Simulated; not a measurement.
C$_{2}$H$_{11}$GeSi: geometry relaxation (part 1 of 2)

C$_{2}$H$_{11}$GeSi, multiplicity 2, computed with UKS PBE/def2-SVP.

The input holds or restrains some coordinates. It belongs to a series of runs on one base structure; here: pulled along the bonds that form and break, towards end B.

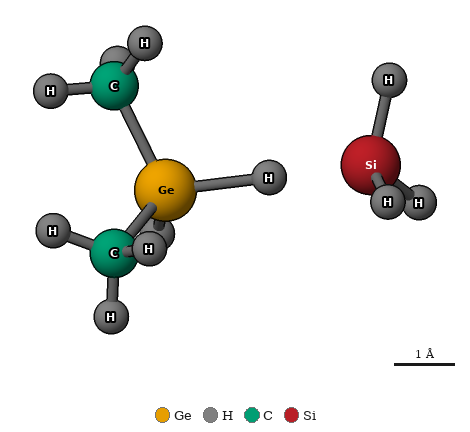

**Figure 1.** The starting structure (ball-and-stick view, seen at a tilt). Sticks mark near contacts. Bond lengths as drawn: C–Ge 1.96 Å, C–H 1.11 Å, Ge–H 1.55 to 1.80 Å and H–Si 1.46 Å.

Results in brief

| quantity | value |
| --- | --- |
| outcome | converged under the restraints of the input |
| total energy | −66620.1761 eV |
| mean-field energy | −66620.1761 eV |
| ⟨S²⟩ | 0.751 |
| largest force (length of the vector) at the end, held atoms and coordinates included | 0.634 eV/Å |
| hardware | 4 threads of Arm Neoverse N1, 24 GiB of memory available, shared host |
| wall time | 46 s (CPU time 2.9 min) |
| peak memory | 0.23 GiB |

Input
```yaml
crystal:
  periodic: [false, false, false]
  atoms:
    - { symbol: Ge, position_ang: [0.0, 0.0, 0.0] }
    - { symbol: H, position_ang: [0.0, 0.0, 1.8] }
    - { symbol: C, position_ang: [1.8483, 0.0, -0.6527] }
    - { symbol: H, position_ang: [2.196, -1.0463, -0.7809] }
    - { symbol: H, position_ang: [1.8968, 0.5276, -1.6281] }
    - { symbol: H, position_ang: [2.5002, 0.5187, 0.0808] }
    - { symbol: C, position_ang: [-0.9232, 1.5994, -0.6527] }
    - { symbol: H, position_ang: [-1.9758, 1.3458, -0.8971] }
    - { symbol: H, position_ang: [-0.9048, 2.384, 0.1322] }
    - { symbol: H, position_ang: [-0.4128, 1.976, -1.5636] }
    - { symbol: H, position_ang: [-0.73, -1.2648, -0.5162] }
    - { symbol: Si, position_ang: [0.0, 0.0, 3.56] }
    - { symbol: H, position_ang: [-0.7436, -1.1581, 4.0474] }
    - { symbol: H, position_ang: [1.3747, -0.0649, 4.0474] }
    - { symbol: H, position_ang: [-0.6311, 1.223, 4.0474] }
magnetization:
  spin_polarized: true
  initial_magnetization: 1
basis:
  gaussian: { orbitals: def2-SVP }
hamiltonian:
  xc: pbe
relax:
  f_tol: 0.15
  max_steps: 25
  restrain:
    - { distance: [1, 11], at: 1.46, k: 30.0 }
    - { distance: [0, 1], at: 2.75, k: 30.0 }
output:
  orbitals: {}
```

Launch command:
```bash
dft run input.yaml --threads 4 --pin off --max-ram 5120MiB --backend cpu --events-out ev --progress --plain --runs-dir out
```

The program's output
```
The last accepted step is kept in [file] (removed where the run ends without a failure and the disk answers)
Engine: dft, aarch64-unknown-linux-gnu
Functional definition: PBE
  parameter kappa = 0.804
  parameter beta = 0.06672455060314922
  exchange = pbe_x(kappa = kappa, mu = beta*pi^2/3)
  correlation = pbe_c(beta = beta)
1501 factors; their error is unknown
mean field evaluation 1: about -66606.8527 eV, gradient 5.2e1 eV
mean field evaluation 2: about -66586.4219 eV, gradient 7.6e1 eV
mean field evaluation 4: about -66619.8889 eV, gradient 3.1e0 eV
mean field evaluation 8: about -66619.9500 eV, gradient 4.6e-2 eV
mean field evaluation 16: about -66619.8643 eV, gradient 1.2e-4 eV
mean field -66619.86425463 eV, -2448.2348547919 hartree, gradient 1.0e-5 eV, S^2 0.752531; 0 other end points of the search recorded, 0 dependent functions left out
the calculation of the forces begins
reference -66619.86429940 eV, -2448.2348564371 hartree; 35, 34 occupied and 98, 99 virtual orbitals, 1501 factors
relax step   1: F+E_penalty+E_count = -66619.86425463 eV  Δ(F+E_penalty+E_count) = +0.000e0 eV  max|allowed force component| = 8.318e-1 eV/Å  E_restraint = 14.88750000 eV  max|allowed force component, restraints' pulls added| = 3.772e1 eV/Å  Δτ_max = 0.0000 Å  (31 SCF iters, accepted)
  distance H 1 - Si 11 = 1.7600 Å
  distance Ge 0 - H 1 = 1.8000 Å
these checks for a lower state are left out or cut short: starts, cluster_reference, orbital_swaps, neighbouring_geometries, increment
1501 factors; their error is unknown
mean field -66619.84789040 eV, -2448.2342534176 hartree, gradient 1.4e-5 eV, S^2 0.752024; 0 other end points of the search recorded, 0 dependent functions left out
[... from here on the field's lines of each further geometry are left out, up to the last ...]
relax step   2: F+E_penalty+E_count = -66619.84789040 eV  Δ(F+E_penalty+E_count) = +1.636e-2 eV  max|allowed force component| = 1.146e0 eV/Å  E_restraint = 5.42170079 eV  max|allowed force component, restraints' pulls added| = 2.035e1 eV/Å  Δτ_max = 0.1949 Å  (34 SCF iters, accepted)
relax step   3: F+E_penalty+E_count = -66619.57081326 eV  Δ(F+E_penalty+E_count) = +2.771e-1 eV  max|allowed force component| = 2.120e0 eV/Å  E_restraint = 0.72170764 eV  max|allowed force component, restraints' pulls added| = 4.827e0 eV/Å  Δτ_max = 0.1947 Å  (35 SCF iters, accepted)
relax step   4: F+E_penalty+E_count = -66619.95898513 eV  Δ(F+E_penalty+E_count) = -3.882e-1 eV  max|allowed force component| = 9.757e-1 eV/Å  E_restraint = 0.00755200 eV  max|allowed force component, restraints' pulls added| = 4.394e-1 eV/Å  Δτ_max = 0.1901 Å  (31 SCF iters, accepted)
relax step   5: F+E_penalty+E_count = -66620.13283422 eV  Δ(F+E_penalty+E_count) = -1.738e-1 eV  max|allowed force component| = 5.539e-1 eV/Å  E_restraint = 0.00930591 eV  max|allowed force component, restraints' pulls added| = 3.706e-1 eV/Å  Δτ_max = 0.1999 Å  (32 SCF iters, accepted)
relax step   6: F+E_penalty+E_count = -66620.15376726 eV  Δ(F+E_penalty+E_count) = -2.093e-2 eV  max|allowed force component| = 6.338e-1 eV/Å  E_restraint = 0.00832198 eV  max|allowed force component, restraints' pulls added| = 1.877e-1 eV/Å  Δτ_max = 0.1124 Å  (30 SCF iters, accepted)
relax step   7: F+E_penalty+E_count = -66620.16679747 eV  Δ(F+E_penalty+E_count) = -1.303e-2 eV  max|allowed force component| = 6.218e-1 eV/Å  E_restraint = 0.00728513 eV  max|allowed force component, restraints' pulls added| = 2.298e-1 eV/Å  Δτ_max = 0.1837 Å  (30 SCF iters, accepted)
relax step   8: F+E_penalty+E_count = -66620.15840229 eV  Δ(F+E_penalty+E_count) = +8.395e-3 eV  max|allowed force component| = 6.194e-1 eV/Å  E_restraint = 0.00672324 eV  max|allowed force component, restraints' pulls added| = 4.936e-1 eV/Å  Δτ_max = 0.1754 Å  (30 SCF iters, rejected (line search))
relax step   9: F+E_penalty+E_count = -66620.17218341 eV  Δ(F+E_penalty+E_count) = -5.386e-3 eV  max|allowed force component| = 6.359e-1 eV/Å  E_restraint = 0.00681134 eV  max|allowed force component, restraints' pulls added| = 1.617e-1 eV/Å  Δτ_max = 0.0876 Å  (30 SCF iters, accepted)
the calculation of the forces begins
reference -66620.17607355 eV, -2448.2463139258 hartree; 35, 34 occupied and 98, 99 virtual orbitals, 1501 factors
relax step  10: F+E_penalty+E_count = -66620.17602621 eV  Δ(F+E_penalty+E_count) = -3.843e-3 eV  max|allowed force component| = 6.344e-1 eV/Å  E_restraint = 0.00682060 eV  max|allowed force component, restraints' pulls added| = 1.391e-1 eV/Å  Δτ_max = 0.0909 Å  (30 SCF iters, accepted)
  distance H 1 - Si 11 = 1.4809 Å
  distance Ge 0 - H 1 = 2.7540 Å
1501 factors; their error is unknown
mean field evaluation 96: about -66620.1760 eV, gradient 4.4e-2 eV
```

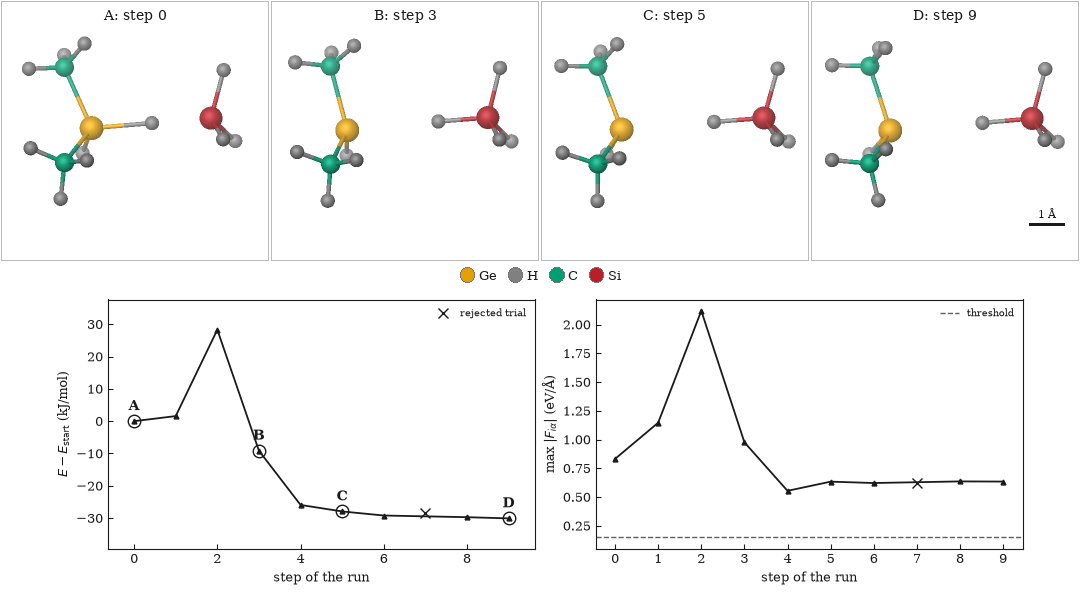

**Figure 2.** Frames of the restrained relaxation (ball-and-stick view, seen at a tilt) above the curves, on which the letters mark them (the first geometry is step 0 here and step 1 in the log).

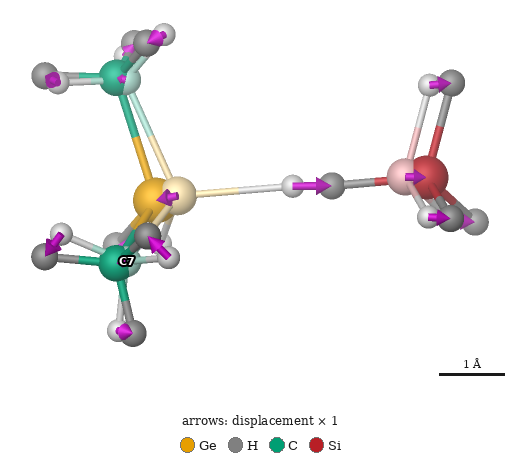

**Figure 3.** Start (faint) and end (solid) with the displacements as pink arrows, at true length (ball-and-stick view, seen at a tilt). The two geometries are laid on each other by the best rigid fit. The atom that moves furthest after the best rigid fit is H11 (0.68 Å). Largest moves by element: H 0.68 Å, Ge 0.37 Å, Si 0.33 Å, C 0.15 Å. Among the contacts that change: Ge1–H2 1.800 → 2.754 Å, H2–Si12 1.760 → 1.481 Å, Si12–H13 1.460 → 1.504 Å, Ge1–H11 1.549 → 1.577 Å. Over 9 geometry steps the energy falls by 30.1 kJ/mol. The largest force component goes from 0.83 to 0.63 eV/Å. The line search rejected the trial step at point 7 (counted from 0) and went back. (Atoms are counted from 1 in the order of the input.)

```
mean field -66620.17602621 eV, -2448.2463121859 hartree, gradient 1.7e-5 eV, S^2 0.751333; 1 other end points of the search recorded, 0 dependent functions left out
the calculation of the forces begins
reference -66620.17607355 eV, -2448.2463139258 hartree; 35, 34 occupied and 98, 99 virtual orbitals, 1501 factors
Total energy: -66620.17607355 eV, -2448.2463139258 hartree
Atom 0 at    -0.045267    -0.084249    -0.353929 Å, force    -0.041154    -0.077333    -0.167360 eV/Å
Atom 1 at    -0.043366    -0.067183     2.400034 Å, force    -0.004406    -0.005843    -0.521613 eV/Å
Atom 2 at     1.889063     0.011028    -0.786713 Å, force     0.085923     0.037990     0.019223 eV/Å
Atom 3 at     2.378095    -0.969198    -0.610235 Å, force    -0.033462     0.073439    -0.009939 eV/Å
Atom 4 at     2.014967     0.283231    -1.858556 Å, force    -0.004233    -0.018685     0.078382 eV/Å
Atom 5 at     2.394448     0.780479    -0.163829 Å, force    -0.056755    -0.088878    -0.074368 eV/Å
Atom 6 at    -0.937491     1.631939    -0.796219 Å, force    -0.033975     0.135359     0.012095 eV/Å
Atom 7 at    -2.035595     1.552639    -0.644151 Å, force     0.139068     0.016473    -0.018684 eV/Å
Atom 8 at    -0.545332     2.455056    -0.157409 Å, force    -0.067938    -0.129825    -0.112557 eV/Å
Atom 9 at    -0.741869     1.885782    -1.863933 Å, force    -0.030478    -0.021719     0.131169 eV/Å
Atom 10 at    -0.706847    -1.242631    -1.195487 Å, force     0.038663     0.065388     0.038768 eV/Å
Atom 11 at    -0.033874    -0.052500     3.880872 Å, force     0.006156     0.009554     0.634397 eV/Å
Atom 12 at    -0.797112    -1.237758     4.404970 Å, force     0.000760     0.001526    -0.005312 eV/Å
Atom 13 at     1.382532    -0.116650     4.383706 Å, force     0.001155     0.001232    -0.001798 eV/Å
Atom 14 at    -0.677653     1.210416     4.384781 Å, force     0.000673     0.001321    -0.002402 eV/Å
Dipole moment:     0.080816     0.140047    -0.087081 e Å
```

Trajectory as extended XYZ (Å, eV, eV/Å), 10 frames, from step=1 to step=10
```
15
Properties=species:S:1:pos:R:3:forces:R:3 step=1 energy=-66619.86425
Ge    0.0000    0.0000    0.0000   -0.0343  -0.1189  -0.1962
H     0.0000    0.0000    1.8000   -0.0238  -0.0478   0.2202
C     1.8483    0.0000   -0.6527    0.2366  -0.1136   0.0568
H     2.1960   -1.0463   -0.7809    0.0839   0.1398   0.0114
H     1.8968    0.5276   -1.6281    0.0643  -0.0371   0.0510
H     2.5002    0.5187    0.0808    0.0698  -0.0417  -0.1465
C    -0.9232    1.5994   -0.6527   -0.2234   0.1786   0.0335
H    -1.9758    1.3458   -0.8971    0.0729   0.1429   0.0305
H    -0.9048    2.3840    0.1322   -0.0657   0.0522  -0.1560
H    -0.4128    1.9760   -1.5636   -0.0739   0.0368   0.0530
H    -0.7300   -1.2648   -0.5162   -0.1237  -0.2253  -0.0655
Si    0.0000    0.0000    3.5600    0.0125   0.0251  -0.6888
H    -0.7436   -1.1581    4.0474   -0.4455  -0.6934   0.2472
H     1.3747   -0.0649    4.0474    0.8318  -0.0385   0.2732
H    -0.6311    1.2230    4.0474   -0.3814   0.7410   0.2762
15
Properties=species:S:1:pos:R:3:forces:R:3 step=2 energy=-66619.84789
Ge   -0.0012   -0.0025   -0.1605   -0.0795  -0.1793   1.1465
H    -0.0003   -0.0006    1.9949   -0.0088  -0.0178  -0.1462
C     1.8576   -0.0008   -0.6584    0.4254  -0.0741  -0.3138
H     2.1980   -1.0463   -0.7813    0.1495   0.0578  -0.0453
H     1.8996    0.5277   -1.6293    0.3621   0.0055  -0.1258
H     2.5006    0.5188    0.0802   -0.0392  -0.0102  -0.0672
C    -0.9286    1.6073   -0.6585   -0.2800   0.3480  -0.3281
H    -1.9769    1.3477   -0.8975   -0.0452   0.1830  -0.0433
H    -0.9050    2.3844    0.1316    0.0165  -0.0350  -0.0663
H    -0.4141    1.9784   -1.5648   -0.1708   0.3031  -0.1163
H    -0.7353   -1.2741   -0.5225   -0.3460  -0.6119  -0.4309
Si    0.0001    0.0002    3.5433    0.0083   0.0165  -0.0746
H    -0.7469   -1.1632    4.0487   -0.3185  -0.4956   0.1860
H     1.3808   -0.0652    4.0490    0.6012  -0.0265   0.2112
H    -0.6339    1.2285    4.0490   -0.2749   0.5366   0.2140
```
